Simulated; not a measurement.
# SiC5: one candidate of a structure search, part 2 of 3

Aim: relax a trial structure of SiC5 and see where it ends.

DFT PBE, scalar-relativistic, plane waves, PAW.

## (4) Rough relaxation on the coarse mesh

input.yaml

```yaml
crystal:
  lattice:
    - [4.23684786, 0.0, 0.0]
    - [-2.11842393, 3.66921788, 0.0]
    - [0.0, 0.0, 5.98043697]
  atoms:
    - { symbol: Si, position: [0.0, 0.0, 0.5] }
    - { symbol: C, position: [0.0, 0.0, 0.7233467] }
    - { symbol: C, position: [0.0, 0.0, 0.2766533] }
    - { symbol: C, position: [0.5, 0.0, 0.0] }
    - { symbol: C, position: [0.0, 0.5, 0.0] }
    - { symbol: C, position: [0.5, 0.5, 0.0] }
basis:
  ecutwfc: 420
kpoints:
  mp_grid: { grid: [6, 6, 4] }
hamiltonian:
  xc: pbe
scf:
  occupations: { method: gaussian, width: 0.1 }
  lower_state_search: "off"
output:
  forces: true
  stress: true
  eigenvalues: true
relax:
  adjacent_minimum: "off"
  f_tol: 0.04
  max_steps: 70
  cell: { stress_tol: 0.4 }
```

Command:

```
dft run input.yaml --threads 1 --pin off --max-ram 2560MiB --backend cpu --events-out ev --progress --plain --runs-dir out
```

What it wrote:

```text
Warning: RAYON_NUM_THREADS=1 ignored (pool sized by the plan → 1); use --threads N
Engine: dft, x86_64-unknown-linux-gnu
Pseudopotentials: kind: paw
Pseudopotential: Si, paw, valence charge 4, recommended cutoff 420 eV (normal), Si.paw
Pseudopotential: C, paw, valence charge 4, recommended cutoff 420 eV (normal), C.paw
Functional definition: PBE
  parameter kappa = 0.804
  parameter beta = 0.06672455060314922
  exchange = pbe_x(kappa = kappa, mu = beta*pi^2/3)
  correlation = pbe_c(beta = beta)
Crystal: 6 atoms, lattice volume = 92.971 Å³
Basis set: ecut = 420 eV, 1861 PW (Γ), exchange–correlation on 60×60×80 points (8 copies of the dense FFT grid, shifted against one another)
Bands: 18, of which v1, the nominal top of the filled ones, is band 12 counted from 1 (11 counted from 0)
Symmetry: 24 space group operations
Space group: P6/mmm (ITA 191), of the structure as read, at distance tolerance 4.5e-5 Å
k-points: 21 of 144
Non-local potential: Si, projectors of the file, l = 0: 2, l = 1: 2, l = 2: 2
Non-local potential: C, projectors of the file, l = 0: 2, l = 1: 2, l = 2: 1
PAW form: soft (Blöchl's): semilocal exchange-correlation on the pseudo side does not see the compensation charge
PAW one-centre angular grid: Si, 110 points (default); XC on 64 Gauss nodes
PAW one-centre angular grid: C, 110 points (default); XC on 64 Gauss nodes
Initial density: superposition of atomic densities (neutral atoms: chi_scale 0, normalization atom), corrected by the library's trained network
Initial wavefunctions: pseudopotential atomic-orbital guess
Functional: x = pbe(κ = 0.804, μ = 0.2195149727645171), c = pbe(β = 0.06672455060314922)
SCF iter   1: F=—  HF=-1856.875566 eV  |F-HF|=—  |Δ(HF+E_count)|=         —  Δρ=2.79e-2  dr2=9.96e-1  ethr=1.77e-3  ⟨swp⟩=5.3  Hψ=2119  notcnv=0
preconditioner: auto → LDOS  [insulator: Δε(μ)=0.161 eV  Ē_g=7.148 eV  σ=0.100 eV  W_gap=0.72  n_scr=22 (ndim 8)  ℏωp=18.9 eV  f_vac=0.045  D(μ)=0.74/eV (n_scr^D=2)  ε∞_Penn≈8.0  β→1.0]
SCF iter   2: F=—  HF=-1857.712586 eV  |F-HF|=—  |Δ(HF+E_count)|=   8.37e-1  Δρ=6.57e-2  dr2=9.82e0  ethr=1.77e-3  ⟨swp⟩=2.8  Hψ=915  notcnv=0  defer=15  recentre
SCF iter   3: F=—  HF=-1856.762964 eV  |F-HF|=—  |Δ(HF+E_count)|=   9.50e-1  Δρ=1.26e-2  dr2=1.98e-1  ethr=1.77e-3  ⟨swp⟩=2.2  Hψ=852  notcnv=0  defer=11
SCF iter   4: F=—  HF=-1856.745918 eV  |F-HF|=—  |Δ(HF+E_count)|=   1.70e-2  Δρ=1.65e-3  dr2=4.95e-3  ethr=8.27e-4  ⟨swp⟩=2.0  Hψ=575  notcnv=0  defer=11
SCF iter   5: F=—  HF=-1856.745549 eV  |F-HF|=—  |Δ(HF+E_count)|=   3.69e-4  Δρ=2.46e-4  dr2=6.93e-5  ethr=2.06e-5  ⟨swp⟩=1.9  Hψ=433  notcnv=0  defer=11
SCF iter   6: F=—  HF=-1856.745690 eV  |F-HF|=—  |Δ(HF+E_count)|=   1.41e-4  Δρ=7.09e-5  dr2=5.92e-6  ethr=2.89e-7  ⟨swp⟩=2.1  Hψ=559  notcnv=0  defer=12
SCF iter   7: F=—  HF=-1856.745692 eV  |F-HF|=—  |Δ(HF+E_count)|=   2.41e-6  Δρ=2.39e-5  dr2=3.71e-7  ethr=2.47e-8  ⟨swp⟩=2.6  Hψ=607  notcnv=0  defer=12
SCF iter   8: F=-1856.745692 eV  HF=-1856.745692 eV  |F-HF|=1.09e-8  |Δ(HF+E_count)|=   1.41e-7  Δρ=6.63e-6  dr2=3.16e-8  ethr=4.17e-10  ⟨swp⟩=7.6  Hψ=1625  notcnv=0
SCF 1 converged in 8 iterations: F = -1856.745692 eV  dr2 = 3.16e-8
relax step   1: F+E_penalty+E_count = -1856.74569209 eV  Δ(F+E_penalty+E_count) = +0.000e0 eV  max|allowed force component| = 3.186e1 eV/Å  Δτ_max = 0.0000 Å  P = +28.537 GPa  Ω = 92.971 Å³  (8 SCF iters, dr2 threshold 1.00e-7 eV, accepted)
Crystal: 6 atoms, lattice volume = 82.251 Å³
Basis set: ecut = 420 eV, 1627 PW (Γ), exchange–correlation on 60×60×80 points (8 copies of the dense FFT grid, shifted against one another)
Initial density: handed on by an earlier stage of this run
Initial wavefunctions: those handed on with the density
SCF iter   1: F=—  HF=-1865.161239 eV  |F-HF|=—  |Δ(HF+E_count)|=         —  Δρ=2.80e-2  dr2=1.15e0  ethr=3.10e-3  ⟨swp⟩=9.0  Hψ=2210  notcnv=0
preconditioner: auto → Kerker (q_TF=auto, 2.222 Å⁻¹)  [metal: Δε(μ)=0.044 eV  Ē_g=7.659 eV  σ=0.100 eV  W_gap=0.24  n_scr=22 (ndim 8)  ℏωp=20.1 eV  f_vac=0.001  D(μ)=2.52/eV (n_scr^D=22)]
SCF iter   2: F=—  HF=-1864.984656 eV  |F-HF|=—  |Δ(HF+E_count)|=   1.77e-1  Δρ=1.44e-2  dr2=3.59e-1  ethr=3.10e-3  ⟨swp⟩=2.0  Hψ=605  notcnv=0  defer=8
SCF iter   3: F=—  HF=-1864.922529 eV  |F-HF|=—  |Δ(HF+E_count)|=   6.21e-2  Δρ=2.31e-3  dr2=1.22e-2  ethr=1.50e-3  ⟨swp⟩=2.2  Hψ=572  notcnv=0  defer=11
SCF iter   4: F=—  HF=-1864.921177 eV  |F-HF|=—  |Δ(HF+E_count)|=   1.35e-3  Δρ=5.20e-4  dr2=1.53e-4  ethr=5.09e-5  ⟨swp⟩=2.2  Hψ=570  notcnv=0  defer=12
SCF iter   5: F=—  HF=-1864.921129 eV  |F-HF|=—  |Δ(HF+E_count)|=   4.86e-5  Δρ=8.62e-5  dr2=1.21e-5  ethr=6.36e-7  ⟨swp⟩=2.0  Hψ=599  notcnv=0  defer=16
SCF iter   6: F=-1864.921128 eV  HF=-1864.921128 eV  |F-HF|=1.78e-7  |Δ(HF+E_count)|=   9.28e-7  Δρ=1.73e-5  dr2=2.92e-7  ethr=2.50e-9  ⟨swp⟩=7.4  Hψ=2044  notcnv=0
SCF 2 converged in 6 iterations: F = -1864.921128 eV  dr2 = 2.92e-7
relax step   2: F+E_penalty+E_count = -1864.92112783 eV  Δ(F+E_penalty+E_count) = -8.175e0 eV  max|allowed force component| = 1.355e1 eV/Å  Δτ_max = 0.1910 Å  P = +7.754 GPa  Ω = 82.251 Å³  energy of the carried Pulay correction = +1.720e-2 eV  (6 SCF iters, dr2 threshold 6.00e-7 eV, accepted)
Crystal: 6 atoms, lattice volume = 75.466 Å³
Basis set: ecut = 420 eV, 1459 PW (Γ), exchange–correlation on 60×60×80 points (8 copies of the dense FFT grid, shifted against one another)
iter 1 solved again at ethr=2.48e-3 eV; its pass at ethr=3.10e-3 eV (dr2=5.95e-1 eV) is discarded
SCF iter   1: F=—  HF=-1868.181407 eV  |F-HF|=—  |Δ(HF+E_count)|=         —  Δρ=2.02e-2  dr2=5.95e-1  ethr=2.48e-3  ⟨swp⟩=1.0  Hψ=2789  notcnv=0
preconditioner: auto → Resta (q_TF=auto, 2.254 Å⁻¹)  ε∞=7.4  [insulator: Δε(μ)=0.133 eV  Ē_g=8.287 eV  σ=0.100 eV  W_gap=0.57  n_scr=22 (ndim 8)  ℏωp=20.9 eV  f_vac=0.000  D(μ)=2.01/eV (n_scr^D=22)  ε∞_Penn≈7.4]
SCF iter   2: F=—  HF=-1868.112125 eV  |F-HF|=—  |Δ(HF+E_count)|=   6.93e-2  Δρ=1.10e-2  dr2=1.74e-1  ethr=2.48e-3  ⟨swp⟩=1.0  Hψ=378  notcnv=0
preconditioner: auto → Kerker (q_TF=auto, 2.254 Å⁻¹)  [metal: Δε(μ)=0.087 eV  Ē_g=8.296 eV  σ=0.100 eV  W_gap=0.40  n_scr=22 (ndim 8)  ℏωp=20.9 eV  f_vac=0.000  D(μ)=1.60/eV (n_scr^D=8)]
SCF iter   3: F=—  HF=-1868.083699 eV  |F-HF|=—  |Δ(HF+E_count)|=   2.84e-2  Δρ=1.03e-3  dr2=1.22e-3  ethr=7.24e-4  ⟨swp⟩=2.4  Hψ=548  notcnv=0
SCF iter   4: F=—  HF=-1868.084113 eV  |F-HF|=—  |Δ(HF+E_count)|=   4.14e-4  Δρ=3.22e-4  dr2=2.27e-4  ethr=5.09e-6  ⟨swp⟩=2.3  Hψ=762  notcnv=0
SCF iter   5: F=—  HF=-1868.084143 eV  |F-HF|=—  |Δ(HF+E_count)|=   3.01e-5  Δρ=1.04e-4  dr2=1.54e-5  ethr=9.47e-7  ⟨swp⟩=2.3  Hψ=469  notcnv=0
SCF iter   6: F=-1868.084148 eV  HF=-1868.084148 eV  |F-HF|=1.50e-7  |Δ(HF+E_count)|=   4.92e-6  Δρ=2.30e-5  dr2=5.31e-7  ethr=2.50e-9  ⟨swp⟩=5.6  Hψ=1958  notcnv=0
SCF 3 converged in 6 iterations: F = -1868.084148 eV  dr2 = 5.31e-7
relax step   3: F+E_penalty+E_count = -1868.08414840 eV  Δ(F+E_penalty+E_count) = -3.163e0 eV  max|allowed force component| = 6.288e0 eV/Å  Δτ_max = 0.0897 Å  P = -2.118 GPa  Ω = 75.466 Å³  energy of the carried Pulay correction = +2.921e-2 eV  (6 SCF iters, dr2 threshold 6.00e-7 eV, accepted)
[... 11 lines left out ...]
relax step   4: F+E_penalty+E_count = -1869.76418581 eV  Δ(F+E_penalty+E_count) = -1.680e0 eV  max|allowed force component| = 2.607e0 eV/Å  Δτ_max = 0.0878 Å  P = -5.555 GPa  Ω = 67.955 Å³  energy of the carried Pulay correction = +4.371e-2 eV  (6 SCF iters, dr2 threshold 6.00e-7 eV, accepted)
[... 11 lines left out ...]
relax step   5: F+E_penalty+E_count = -1870.64864810 eV  Δ(F+E_penalty+E_count) = -8.845e-1 eV  max|allowed force component| = 1.069e0 eV/Å  Δτ_max = 0.0588 Å  P = -2.375 GPa  Ω = 60.916 Å³  energy of the carried Pulay correction = +5.857e-2 eV  (6 SCF iters, dr2 threshold 6.00e-7 eV, accepted)
[... 11 lines left out ...]
relax step   6: F+E_penalty+E_count = -1870.74466787 eV  Δ(F+E_penalty+E_count) = -9.602e-2 eV  max|allowed force component| = 3.037e-1 eV/Å  Δτ_max = 0.0312 Å  P = +9.572 GPa  Ω = 54.992 Å³  energy of the carried Pulay correction = +7.217e-2 eV  (6 SCF iters, dr2 threshold 6.00e-7 eV, accepted)
[... 12 lines left out ...]
relax step   7: F+E_penalty+E_count = -1870.86399366 eV  Δ(F+E_penalty+E_count) = -1.193e-1 eV  max|allowed force component| = 2.015e-1 eV/Å  Δτ_max = 0.0312 Å  P = -0.024 GPa  Ω = 58.259 Å³  energy of the carried Pulay correction = +6.454e-2 eV  (6 SCF iters, dr2 threshold 6.00e-7 eV, accepted)
[... 12 lines left out ...]
relax step   8: F+E_penalty+E_count = -1870.86824027 eV  Δ(F+E_penalty+E_count) = -4.247e-3 eV  max|allowed force component| = 4.243e-2 eV/Å  Δτ_max = 0.0165 Å  P = -0.139 GPa  Ω = 58.407 Å³  energy of the carried Pulay correction = +6.420e-2 eV  (6 SCF iters, dr2 threshold 6.00e-7 eV, accepted)
[... 12 lines left out ...]
relax step   9: F+E_penalty+E_count = -1870.86860360 eV  Δ(F+E_penalty+E_count) = -3.633e-4 eV  max|allowed force component| = 3.495e-3 eV/Å  Δτ_max = 0.0028 Å  P = -0.009 GPa  Ω = 58.335 Å³  energy of the carried Pulay correction = +6.437e-2 eV  (6 SCF iters, dr2 threshold 1.13e-7 eV, accepted)
Basis set: ecut = 420 eV, 1161 PW (Γ), exchange–correlation on 48×48×90 points (8 copies of the dense FFT grid, shifted against one another)
Initial wavefunctions: pseudopotential atomic-orbital guess (no wavefunctions were taken with the density)
iter 1 solved again at ethr=2.30e-7 eV; its pass at ethr=3.10e-3 eV (dr2=5.51e-5 eV) is discarded
SCF iter   1: F=—  HF=-1870.857493 eV  |F-HF|=—  |Δ(HF+E_count)|=         —  Δρ=5.25e-4  dr2=2.09e-5  ethr=2.30e-7  ⟨swp⟩=3.2  Hψ=2933  notcnv=0
preconditioner: auto → none  [insulator: Δε(μ)=0.126 eV  Ē_g=10.453 eV  σ=0.100 eV  W_gap=0.62  n_scr=10 (ndim 8)  ℏωp=23.8 eV  f_vac=0.000  D(μ)=1.88/eV (n_scr^D=10)  ε∞_Penn≈6.2]
SCF iter   2: F=—  HF=-1870.857594 eV  |F-HF|=—  |Δ(HF+E_count)|=   1.01e-4  Δρ=2.63e-4  dr2=4.50e-6  ethr=8.70e-8  ⟨swp⟩=2.0  Hψ=630  notcnv=0
SCF iter   3: F=—  HF=-1870.857613 eV  |F-HF|=—  |Δ(HF+E_count)|=   1.94e-5  Δρ=3.84e-5  dr2=1.26e-6  ethr=1.87e-8  ⟨swp⟩=2.1  Hψ=628  notcnv=0
SCF iter   4: F=—  HF=-1870.857614 eV  |F-HF|=—  |Δ(HF+E_count)|=   6.67e-7  Δρ=8.22e-6  dr2=1.81e-8  ethr=5.26e-9  ⟨swp⟩=2.1  Hψ=448  notcnv=0
iter 5 did not close the SCF: its close was put off for the readings that it lacked (scf_convergence_deferred on its scf_iter line)
SCF iter   5: F=-1870.857614 eV  HF=-1870.857614 eV  |F-HF|=2.27e-11  |Δ(HF+E_count)|=   1.05e-8  Δρ=1.02e-6  dr2=2.98e-10  ethr=7.56e-11  ⟨swp⟩=2.2  Hψ=594  notcnv=0
SCF iter   6: F=-1870.857614 eV  HF=-1870.857614 eV  |F-HF|=7.05e-12  |Δ(HF+E_count)|=  7.14e-11  Δρ=2.06e-7  dr2=1.05e-11  ethr=1.24e-12  ⟨swp⟩=1.9  Hψ=1186  notcnv=0
SCF 10 converged in 6 iterations: F = -1870.857614 eV  dr2 = 1.05e-11
relax step  10: F+E_penalty+E_count = -1870.85761389 eV  Δ(F+E_penalty+E_count) = +1.099e-2 eV  max|allowed force component| = 5.242e-3 eV/Å  Δτ_max = 0.0000 Å  P = -0.286 GPa  Ω = 58.335 Å³  stress off target by 3.80e-1 GPa  SCF on the basis re-selected at this cell (its energy is not comparable with the rows above)  (6 SCF iters)
basis re-selected at this cell: Δ(F+E_penalty+E_count) = +1.099e-2 eV, ΔP = -0.277 GPa vs the last step (what re-selecting the basis moved, of the pressure what is left beyond the Pulay correction that the steps carried, after the strain that the cell walked since its last selection, with what the two solves' SCF thresholds leave and, on support functions, any second-order correction that the steps lacked; it is no measure of the basis error at this ecutwfc). The dense FFT grid was sized anew with the basis: this SCF ran on 24×24×45 points, the steps before it on 30×30×40, so part of this shift can come from that change (see relax.cell in the input reference). This SCF's stress stands 3.80e-1 GPa from its target on what of the cell is left free (relax.cell.stress_tol is 4.00e-1 GPa) and its largest allowed force component is 5.24e-3 eV/Å (relax.f_tol is 4.00e-2 eV/Å): within both
SCF converged after 6 iterations
Free energy (F): -1870.857614 eV
Harris-Foulkes:  -1870.857614 eV  (|F-HF|=7.05e-12)
Internal energy: -1870.848191 eV  (E = F + TS)
E sigma→0 (E₀):  -1870.852902 eV
Entropy (-TS):   -0.009423 eV (-1.571 meV/atom)
Fermi energy:    8.699504 eV
--- Per-component energies (eV) ---
  E_band       = 12.477123
  E_kinetic    = 461.398919
  E_local      = -934.657402  (includes V_loc(G=0)·N_el)
  E_nonlocal   = 162.163241
  E_hartree    = 344.298096
  E_xc         = -289.587155
  E_vxc        = -336.977603  (∫ρ·V_xc dr)
  E_paw        = -1002.673609  (= ΣΔE_a)
  E_vpaw       = -28.046223  (= ΣTr[D̂ρ^β])
  E_aug_tail   = 0.000027  (compensation charges beyond the density's cutoff)
  E_ewald      = -611.790308
  E_smearing   = -0.009423  (= −TS)
  E_closure    = -0.000000  (closes the sum)
  Σ components = -1870.857614   (vs F -1870.857614, Δ=0.00e0)
--- Forces (eV/Å), atoms counted from 1 ---
  atom   1  Si     0.00000000    -0.00000000     0.00000000
  atom   2  C     -0.00000000     0.00000000     0.00524162
  atom   3  C      0.00000000     0.00000000    -0.00524162
  atom   4  C      0.00000000    -0.00000000     0.00000000
  atom   5  C     -0.00000000     0.00000000     0.00000000
  atom   6  C      0.00000000     0.00000000     0.00000000
  max |Σ_I F_I| component: 2.31e-18 eV/Å
--- Stress (GPa, compression-positive) ---
       -0.379755       0.000000       0.000000
        0.000000      -0.379755      -0.000000
        0.000000      -0.000000      -0.097742
  P = ⅓ Tr σ = -0.2858 GPa (-2.858 kbar)
--- Band table (eV; the first three rows and the last of 21) ---
  k-point 0: bands = ["-12.7309", "-4.6815", "-3.4341", "-3.1170", "0.3196", "0.3196", "2.7858", "3.5694", "4.6754", "4.6754", "8.0589", "8.0589", "8.3690", "10.4343", "10.4343", "10.4812", "10.7390", "10.7390"]
  k-point 1: bands = ["-12.7264", "-5.0453", "-3.4339", "-2.2955", "0.3226", "0.3226", "1.3514", "4.6528", "4.6764", "4.6764", "7.7912", "7.8935", "7.8935", "10.7284", "10.7284", "10.8402", "10.8402", "11.2251"]
  k-point 2: bands = ["-12.7218", "-5.2846", "-3.4340", "-1.0953", "-0.0745", "0.3255", "0.3255", "4.6774", "4.6774", "5.3031", "7.2757", "7.7562", "7.7562", "10.7163", "10.7163", "11.2768", "11.2768", "11.8574"]
  k-point 20: bands = ["-8.4661", "-8.4661", "-7.2450", "-2.8333", "0.8430", "1.7652", "1.7652", "3.7025", "4.0590", "4.0590", "7.5069", "7.5069", "9.4364", "9.5911", "9.5911", "11.7823", "13.3994", "13.3994"]
--- Relaxed structure (9 steps of the walk, 9 accepted, 1 SCFs on fresh bases) ---
  F+E_penalty+E_count = -1870.85761389 eV   max|allowed force component| = 5.242e-3 eV/Å   (the final SCF, on the basis selected at the relaxed cell)
  cell:  # Å, volume = 58.3348 Å³
    - [3.3018901443953497, 0.0, 2.401627579838914e-34]
    - [-1.6509450721976748, 2.859520745551842, -1.2735612220881154e-17]
    - [3.389968872791696e-34, -2.0757700595998772e-17, 6.178345166723205]
  atoms:
    - { symbol: Si, position: [0.0, 0.0, 0.5] }
    - { symbol: C, position: [1.200013887914774e-18, 2.400027775829548e-18, 0.8029255890559049] }
    - { symbol: C, position: [-1.200013887914774e-18, -2.400027775829548e-18, 0.1970744109440949] }
    - { symbol: C, position: [0.5, -1.803734374378972e-35, 0.0] }
    - { symbol: C, position: [-3.740878991908646e-36, 0.5, 0.0] }
    - { symbol: C, position: [0.5, 0.5, 0.0] }
```

It took 32 s on 1 thread of Intel Xeon Platinum 8259CL at 2.50GHz (Skylake/Cascade Lake), shared host; peak memory 0.41 GiB.

The steps of the relaxation:

| step | E - E(step 1) (eV/cell) | largest force component (eV/Å) | pressure (GPa) | volume (Å³) |
| --- | --- | --- | --- | --- |
| 1 | 0.0000 | 31.8565 | 28.54 | 92.97 |
| 2 | -8.1754 | 13.5462 | 7.75 | 82.25 |
| 3 | -11.3385 | 6.2876 | -2.12 | 75.47 |
| 4 | -13.0185 | 2.6065 | -5.56 | 67.95 |
| 5 | -13.9030 | 1.0687 | -2.38 | 60.92 |
| 6 | -13.9990 | 0.3037 | 9.57 | 54.99 |
| 7 | -14.1183 | 0.2015 | -0.02 | 58.26 |
| 8 | -14.1225 | 0.0424 | -0.14 | 58.41 |
| 9 | -14.1229 | 0.0035 | -0.01 | 58.33 |
| 10 | -14.1119 | 0.0052 | -0.29 | 58.33 |

Step 1 is the start. Step 10 repeats the geometry before it on a plane-wave basis chosen anew for that cell, so its energy need not be comparable with the rows above.

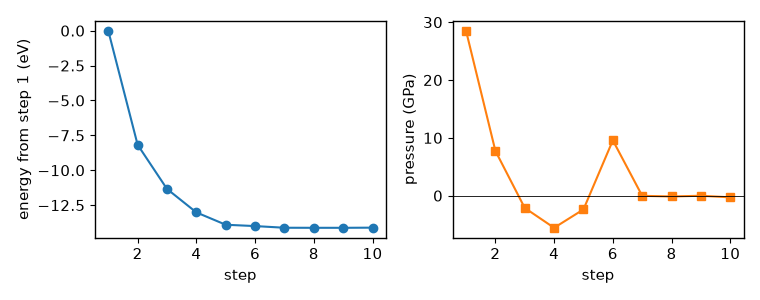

Energy and pressure along the relaxation.

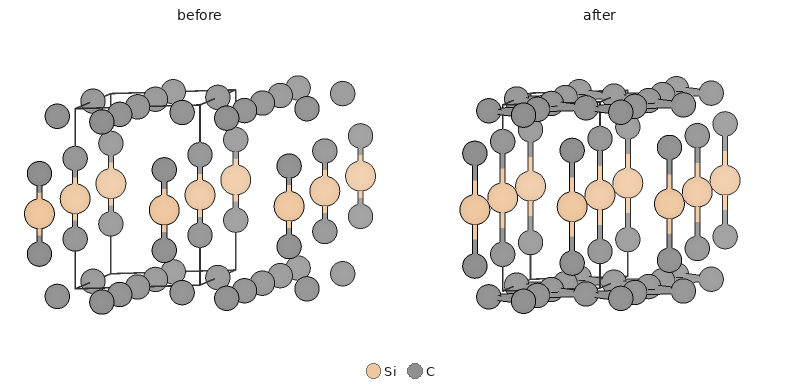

The structure before (left) and after (right) the relaxation, drawn at the same scale.

|  | before | after | change |
| --- | --- | --- | --- |
| a (Å) | 4.237 | 3.302 | -22.1 % |
| b (Å) | 4.237 | 3.302 | -22.1 % |
| c (Å) | 5.980 | 6.178 | +3.3 % |
| volume (Å³/atom) | 15.50 | 9.72 | -37.3 % |
| shortest distance (Å) | 1.336 | 1.651 | +23.6 % |
| space group (0.01 Å) | P6/mmm | P6/mmm | same |

The run keeps the 24 symmetry operations of the start, so it could not have lowered the symmetry.

## (5) Spin check on a coarse mesh

input.yaml

```yaml
crystal:
  lattice:
    - [3.3018901444, 0.0, 0.0]
    - [-1.6509450722, 2.8595207456, 0.0]
    - [0.0, 0.0, 6.1783451667]
  atoms:
    - { symbol: Si, position: [0.0, 0.0, 0.5] }
    - { symbol: C, position: [0.0, 0.0, 0.8029255891], spin: 1.0 }
    - { symbol: C, position: [0.0, 0.0, 0.1970744109], spin: 1.0 }
    - { symbol: C, position: [0.5, 0.0, 0.0], spin: 1.0 }
    - { symbol: C, position: [0.0, 0.5, 0.0], spin: 1.0 }
    - { symbol: C, position: [0.5, 0.5, 0.0], spin: 1.0 }
basis:
  ecutwfc: 420
kpoints:
  mp_grid: { grid: [6, 6, 4] }
hamiltonian:
  xc: pbe
scf:
  occupations: { method: gaussian, width: 0.1 }
  lower_state_search: "off"
output:
  forces: true
  stress: true
  eigenvalues: true
  populations: true
magnetization:
  spin_polarized: true
```

Command:

```
dft run input.yaml --threads 1 --pin off --max-ram 2560MiB --backend cpu --events-out ev --progress --plain --runs-dir out
```

What it wrote (excerpt; [...] marks lines left out):

```text
[...]
SCF converged after 15 iterations
Magnetization: 0.0000 μB (12.0000 up, 12.0000 down)
Absolute magnetization: 0.0000 μB (∫|ρ↑−ρ↓|, with the PAW one-centre terms)
Spin contamination: 0.0000 ħ² per cell (⟨S²⟩ above its minimum at these occupations)
[...]
--- Löwdin populations: 6 sites ---
  site symbol       q [e]    m [muB]
     0     Si      3.5814     0.0000
     1      C      4.2392    -0.0000
     2      C      4.2392    -0.0000
     3      C      3.9033     0.0000
     4      C      3.9033     0.0000
     5      C      3.9033     0.0000
  spilling = 0.009590 (of n_electrons = 24.000000)
```

It took 6.8 s on 1 thread of Intel Xeon Platinum 8259CL at 2.50GHz (Skylake/Cascade Lake), shared host; peak memory 0.39 GiB.

Site by site:

| atom | Löwdin electrons |
| --- | --- |
| Si1 | 3.58 |
| C2 | 4.24 |
| C3 | 4.24 |
| C4 | 3.90 |
| C5 | 3.90 |
| C6 | 3.90 |

The Löwdin counts miss 0.23 of the 24 electrons, which the atomic orbitals do not span, so they are no charges.

The same cell is solved with trial moments on C. The largest site moment that stays is 0.00 μB and the cell's total 0.00 μB. The workflow keeps spin only above 0.25 μB on a site, so the next run goes without spin.

[end of part 2 of 3]
